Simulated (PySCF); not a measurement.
Geometry relaxation, with input and output: C2H2F2N (part 1 of 2)

C2H2F2N, multiplicity 2, SMILES [N]=CC(F)F, computed with BP86/ccECP-cc-pVDZ, UKS, dispersion D3(BJ), core potentials ccecp (PySCF 2.14.0).

The atoms were displaced at random from an optimised geometry.

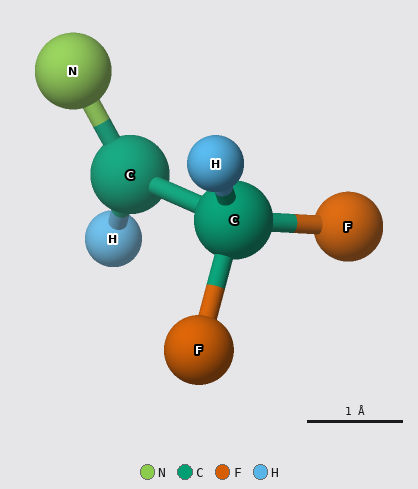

Fig. 1: The input geometry (ball-and-stick view, seen at a tilt). Bond lengths as drawn: C–C 1.63 Å, C–F 1.35 to 1.43 Å, C–H 1.03 to 1.11 Å and C–N 1.25 Å.

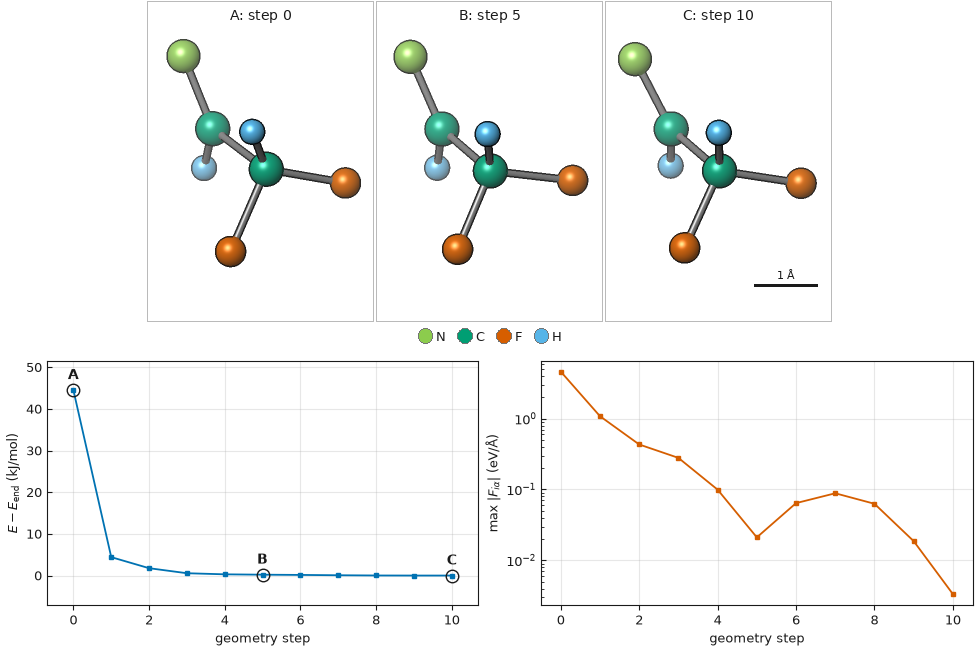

Fig. 2: Frames of the relaxation (ball-and-stick view, seen at a tilt) above the curves, on which the letters mark them (steps are counted from 0).

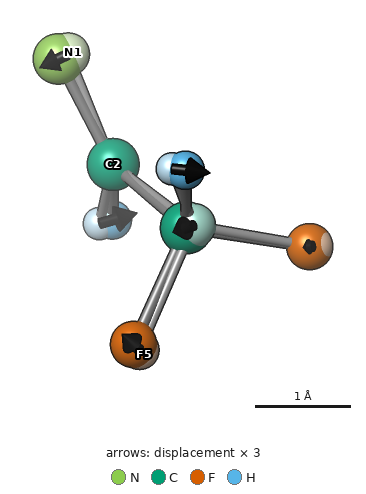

Fig. 3: Start (faint) and end (solid) with the displacements as black arrows, magnified 3 times (ball-and-stick view, seen at a tilt). The two geometries are laid on each other by the best rigid fit. The largest moves after the best rigid fit, 0.15 Å, are those of H6 and H7. Largest moves by element: H 0.15 Å, N 0.11 Å, F 0.11 Å, C 0.11 Å. Among the contacts that change: C2–C3 1.628 → 1.534 Å, C3–H7 1.033 → 1.109 Å, C3–F5 1.433 → 1.371 Å, C3–F4 1.354 → 1.371 Å. Among the angles that change: F4–C3–H7 123.5° → 109.3°, C2–C3–H7 104.6° → 112.5°, C2–C3–F5 102.5° → 108.8°. Over 10 geometry steps the energy falls by 44.5 kJ/mol. Largest force component: 4.6 eV/Å at the start, 0.0033 eV/Å at the end. (Atoms are counted from 1 in the order of the input.)

The input that produced these results follows, with the program's output.

## Input (calc.py)
```python
# [N]=CC(F)F
from pyscf import gto, dft
from pyscf.geomopt.geometric_solver import kernel as optimise

system = gto.Mole()
system.atom = [
    ('N', (-1.596545, -0.410467, 0.964958)),
    ('C', (-0.475936, 0.112326, 0.767867)),
    ('C', (0.350292, -0.252327, -0.586894)),
    ('F', (1.498329, -0.868397, -0.216728)),
    ('F', (0.771369, 1.037215, -1.050147)),
    ('H', (-0.001203, 0.827223, 1.478853)),
    ('H', (-0.351602, -0.680967, -1.212132)),
]
system.ecp = 'ccecp'
system.basis = 'ccecp-cc-pvdz'
system.spin = 1
system.max_memory = 1860
system.charge = 0
system.verbose = 3
system.build()

ks = dft.UKS(system, xc='bp86')
ks.disp = 'd3bj'
ks.max_cycle = 100
converged, mol_eq = optimise(ks, maxsteps=100)
print('converged:', converged)
print(mol_eq.tostring())

ks.reset(mol_eq)
system = mol_eq
ks.kernel()
if not ks.converged:
    ks = ks.newton().run(ks.mo_coeff, ks.mo_occ)
etot = ks.e_tot
print('Final energy', etot)
```

Launch command:
```bash
OMP_NUM_THREADS=1 python calc.py
```

## Output
```
#|     Arguments passed to driver run_optimizer():      |#
customengine              <pyscf.geomopt.geometric_solver.PySCFEngine object>
maxiter                   100
----------------------------------------------------------
Custom engine selected.
Bonds will be generated from interatomic distances less than 1.20 times sum of covalent radii
21 internal coordinates being used (instead of 21 Cartesians)
Internal coordinate system (atoms numbered from 1):
Distance 1-2
Distance 2-3
Distance 2-6
Distance 3-4
Distance 3-5
Distance 3-7
Angle 1-2-6
Angle 3-2-6
Angle 2-3-4
Angle 2-3-5
Angle 2-3-7
Angle 4-3-5
Angle 4-3-7
Angle 5-3-7
Out-of-Plane 2-1-3-6
Dihedral 1-2-3-4
Dihedral 1-2-3-5
Dihedral 1-2-3-7
Dihedral 6-2-3-4
Dihedral 6-2-3-5
Dihedral 6-2-3-7
Translation-X 1-7
Translation-Y 1-7
Translation-Z 1-7
Rotation-A 1-7
Rotation-B 1-7
Rotation-C 1-7
<class 'geometric.internal.Distance'> : 6
<class 'geometric.internal.Angle'> : 8
<class 'geometric.internal.OutOfPlane'> : 1
<class 'geometric.internal.Dihedral'> : 6
<class 'geometric.internal.TranslationX'> : 1
<class 'geometric.internal.TranslationY'> : 1
<class 'geometric.internal.TranslationZ'> : 1
<class 'geometric.internal.RotationA'> : 1
<class 'geometric.internal.RotationB'> : 1
<class 'geometric.internal.RotationC'> : 1
> ===== Optimization Info: ====
> Job type: Energy minimization
> Maximum number of optimization cycles: 100
> Initial / maximum trust radius (Angstrom): 0.100 / 0.300
> Convergence Criteria:
> Will converge when all 5 criteria are reached:
>  |Delta-E| < 1.00e-06
>  RMS-Grad  < 3.00e-04
>  Max-Grad  < 4.50e-04
>  RMS-Disp  < 1.20e-03
>  Max-Disp  < 1.80e-03
> === End Optimization Info ===

Geometry optimization cycle 1
Cartesian coordinates (Angstrom)
 Atom        New coordinates             dX        dY        dZ
   N  -1.596545  -0.410467   0.964958    0.000000  0.000000 -0.000000
   C  -0.475936   0.112326   0.767867    0.000000  0.000000  0.000000
   C   0.350292  -0.252327  -0.586894    0.000000  0.000000  0.000000
   F   1.498329  -0.868397  -0.216728    0.000000  0.000000  0.000000
   F   0.771369   1.037215  -1.050147    0.000000  0.000000  0.000000
   H  -0.001203   0.827223   1.478853    0.000000  0.000000  0.000000
   H  -0.351602  -0.680967  -1.212132    0.000000  0.000000  0.000000

WARN: Mole.unit (angstrom) is changed to Bohr

WARN: HOMO -0.261894737466558 >= LUMO -0.261894737466558

converged SCF energy = -71.12452431257  <S^2> = 0.75650073  2S+1 = 2.0064902
--------------- UKS_Scanner gradients ---------------
         x                y                z
0 N     0.0025764916    -0.0000128607    -0.0010738648
1 C    -0.0070904761     0.0124896693     0.0187508642
2 C    -0.0347558942    -0.0896959984    -0.0831360459
3 F     0.0093249738     0.0148337676     0.0130800351
4 F     0.0130491038     0.0283212246     0.0039511318
5 H    -0.0042093392    -0.0006404014     0.0019321112
6 H     0.0210617814     0.0347326095     0.0465100589
----------------------------------------------
cycle 1: E = -71.1245243126  dE = -71.1245  norm(grad) = 0.148431
Step    0 : Gradient = 5.610e-02/1.271e-01 (rms/max) Energy = -71.1245243126
Hessian Eigenvalues: 2.30000e-02 2.66084e-02 5.00000e-02 ... 4.23110e-01 5.40839e-01 8.24413e-01

Geometry optimization cycle 2
Cartesian coordinates (Angstrom)
 Atom        New coordinates             dX        dY        dZ
   N  -1.620801  -0.387557   1.022205   -0.024256  0.022910  0.057247
   C  -0.493570   0.101239   0.772550   -0.017634 -0.011087  0.004683
   C   0.345545  -0.194104  -0.523314   -0.004747  0.058223  0.063580
   F   1.466202  -0.888384  -0.233274   -0.032127 -0.019987 -0.016546
   F   0.743724   1.028259  -1.069596   -0.027645 -0.008956 -0.019449
   H   0.016518   0.809821   1.467711    0.017721 -0.017402 -0.011142
   H  -0.259702  -0.706743  -1.291564    0.091900 -0.025776 -0.079432
converged SCF energy = -71.1397878587822  <S^2> = 0.75655615  2S+1 = 2.0065454
--------------- UKS_Scanner gradients ---------------
         x                y                z
0 N     0.0011571288     0.0016369670     0.0022322878
1 C    -0.0124717224     0.0009796759     0.0095048406
2 C     0.0111106765    -0.0210647422     0.0016556677
3 F    -0.0033458096     0.0050623658    -0.0042748011
4 F     0.0042125539     0.0091875403    -0.0074917648
5 H    -0.0009869317    -0.0011277595    -0.0020505713
6 H     0.0002579726     0.0053064174     0.0003937637
----------------------------------------------
cycle 2: E = -71.1397878588  dE = -0.0152635  norm(grad) = 0.0327715
Step    1 : Displace = 6.696e-02/1.236e-01 (rms/max) Trust = 1.000e-01 (=) Grad = 1.239e-02/2.387e-02 (rms/max) E (change) = -71.1397878588 (-1.526e-02) Quality = 1.052
Hessian Eigenvalues: 2.29561e-02 2.66101e-02 4.99996e-02 ... 4.35267e-01 5.46845e-01 8.24286e-01

Geometry optimization cycle 3
Cartesian coordinates (Angstrom)
 Atom        New coordinates             dX        dY        dZ
   N  -1.582608  -0.406810   0.948435    0.038193 -0.019253 -0.073770
   C  -0.458692   0.120140   0.765181    0.034878  0.018900 -0.007369
   C   0.326276  -0.175355  -0.511930   -0.019269  0.018750  0.011384
   F   1.435245  -0.895438  -0.211775   -0.030957 -0.007055  0.021498
   F   0.716680   1.027984  -1.053404   -0.027043 -0.000274  0.016191
   H   0.042080   0.819411   1.483285    0.025562  0.009590  0.015574
   H  -0.275521  -0.726080  -1.272776   -0.015819 -0.019337  0.018788
converged SCF energy = -71.140797786018  <S^2> = 0.7564219  2S+1 = 2.0064116
--------------- UKS_Scanner gradients ---------------
         x                y                z
0 N     0.0051587342    -0.0001204071    -0.0045563190
1 C    -0.0012981396     0.0011324637     0.0012715009
2 C     0.0065298359    -0.0053387691     0.0084037819
3 F    -0.0083063568     0.0034811576    -0.0021639666
4 F    -0.0020594919     0.0005623726     0.0006089956
5 H     0.0011603239     0.0014931573     0.0001367175
6 H    -0.0012171876    -0.0012171621    -0.0036926229
----------------------------------------------
cycle 3: E = -71.140797786  dE = -0.00100993  norm(grad) = 0.0174544
Step    2 : Displace = 4.500e-02/8.575e-02 (rms/max) Trust = 1.414e-01 (+) Grad = 6.597e-03/1.191e-02 (rms/max) E (change) = -71.1407977860 (-1.010e-03) Quality = 0.643
Hessian Eigenvalues: 2.26058e-02 2.65953e-02 4.99966e-02 ... 4.31608e-01 5.56031e-01 8.31616e-01

Geometry optimization cycle 4
Cartesian coordinates (Angstrom)
 Atom        New coordinates             dX        dY        dZ
   N  -1.602683  -0.387662   0.991892   -0.020075  0.019148  0.043457
   C  -0.471876   0.106427   0.751032   -0.013184 -0.013712 -0.014149
   C   0.328726  -0.171177  -0.522436    0.002450  0.004178 -0.010506
   F   1.446045  -0.885050  -0.204321    0.010800  0.010388  0.007455
   F   0.722980   1.033624  -1.051444    0.006300  0.005640  0.001960
   H   0.045248   0.797183   1.464137    0.003168 -0.022229 -0.019148
   H  -0.262337  -0.728810  -1.281822    0.013184 -0.002730 -0.009046
converged SCF energy = -71.1412588010857  <S^2> = 0.75654796  2S+1 = 2.0065373
--------------- UKS_Scanner gradients ---------------
         x                y                z
0 N    -0.0000093882     0.0000239326     0.0007593701
1 C    -0.0001232323    -0.0008241107    -0.0026329799
2 C     0.0054357497    -0.0012323149     0.0043650155
3 F    -0.0037121636     0.0013941343    -0.0009520432
4 F    -0.0005503002     0.0010933127     0.0003452390
5 H     0.0002398568     0.0002348171    -0.0009160629
6 H    -0.0013559625    -0.0007136592    -0.0009877126
----------------------------------------------
cycle 4: E = -71.1412588011  dE = -0.000461015  norm(grad) = 0.00899146
Step    3 : Displace = 2.630e-02/5.167e-02 (rms/max) Trust = 1.414e-01 (=) Grad = 3.398e-03/7.080e-03 (rms/max) E (change) = -71.1412588011 (-4.610e-04) Quality = 0.947
Hessian Eigenvalues: 2.17480e-02 2.65680e-02 4.99886e-02 ... 4.36760e-01 4.88828e-01 8.34910e-01

Geometry optimization cycle 5
Cartesian coordinates (Angstrom)
 Atom        New coordinates             dX        dY        dZ
   N  -1.604232  -0.384476   0.985878   -0.001549  0.003186 -0.006014
   C  -0.470944   0.110830   0.757501    0.000932  0.004402  0.006469
   C   0.327308  -0.169619  -0.525461   -0.001418  0.001559 -0.003025
   F   1.452560  -0.880234  -0.206627    0.006515  0.004816 -0.002306
   F   0.725288   1.028347  -1.064972    0.002308 -0.005277 -0.013528
   H   0.044009   0.791974   1.481593   -0.001239 -0.005209  0.017456
   H  -0.262201  -0.730517  -1.279591    0.000136 -0.001707  0.002231
converged SCF energy = -71.141358551863  <S^2> = 0.75655954  2S+1 = 2.0065488
--------------- UKS_Scanner gradients ---------------
         x                y                z
0 N    -0.0003326457    -0.0003573200     0.0004469023
1 C    -0.0006103837     0.0003712820     0.0003958427
2 C     0.0014056592    -0.0019342960     0.0004410960
3 F    -0.0007331560     0.0006786746    -0.0006083142
4 F     0.0004797401     0.0005237923    -0.0001478623
5 H    -0.0000629790     0.0003982816    -0.0000772604
6 H    -0.0002244890     0.0002937879    -0.0004615968
----------------------------------------------
cycle 5: E = -71.1413585519  dE = -9.97508e-05  norm(grad) = 0.00307083
Step    4 : Displace = 1.033e-02/1.836e-02 (rms/max) Trust = 2.000e-01 (+) Grad = 1.161e-03/2.431e-03 (rms/max) E (change) = -71.1413585519 (-9.975e-05) Quality = 1.126
Hessian Eigenvalues: 1.69979e-02 2.65835e-02 4.99079e-02 ... 4.11399e-01 4.83223e-01 8.33487e-01

Geometry optimization cycle 6
Cartesian coordinates (Angstrom)
 Atom        New coordinates             dX        dY        dZ
   N  -1.604361  -0.378006   0.978505   -0.000129  0.006469 -0.007373
   C  -0.467417   0.112344   0.757420    0.003527  0.001515 -0.000081
   C   0.326468  -0.165850  -0.526057   -0.000840  0.003769 -0.000596
   F   1.455389  -0.875421  -0.203084    0.002829  0.004813  0.003543
   F   0.721123   1.028049  -1.071763   -0.004165 -0.000299 -0.006791
   H   0.050279   0.782542   1.489207    0.006270 -0.009432  0.007614
   H  -0.261225  -0.734644  -1.274608    0.000976 -0.004128  0.004983
converged SCF energy = -71.1413925169823  <S^2> = 0.75654965  2S+1 = 2.006539
--------------- UKS_Scanner gradients ---------------
         x                y                z
0 N    -0.0000569693    -0.0003420819     0.0001610817
1 C     0.0000706331     0.0002049554     0.0001656641
2 C    -0.0004103173    -0.0000064531    -0.0003678762
3 F     0.0002646235    -0.0002860321     0.0000274332
4 F     0.0002122522    -0.0001175697     0.0000752829
5 H    -0.0002003631     0.0002653705    -0.0000306758
6 H     0.0000408752     0.0002548198    -0.0000364014
----------------------------------------------
cycle 6: E = -71.141392517  dE = -3.39651e-05  norm(grad) = 0.000959666
Step    5 : Displace = 8.016e-03/1.325e-02 (rms/max) Trust = 2.828e-01 (+) Grad = 3.627e-04/5.511e-04 (rms/max) E (change) = -71.1413925170 (-3.397e-05) Quality = 1.359
Hessian Eigenvalues: 8.42533e-03 2.66206e-02 4.97554e-02 ... 4.38879e-01 4.94407e-01 8.31881e-01
```

The PySCF run behind this (7 atoms in its input) took 14 min of wall time on one thread of Arm Neoverse N1. The host was shared with other jobs, which can slow a run.
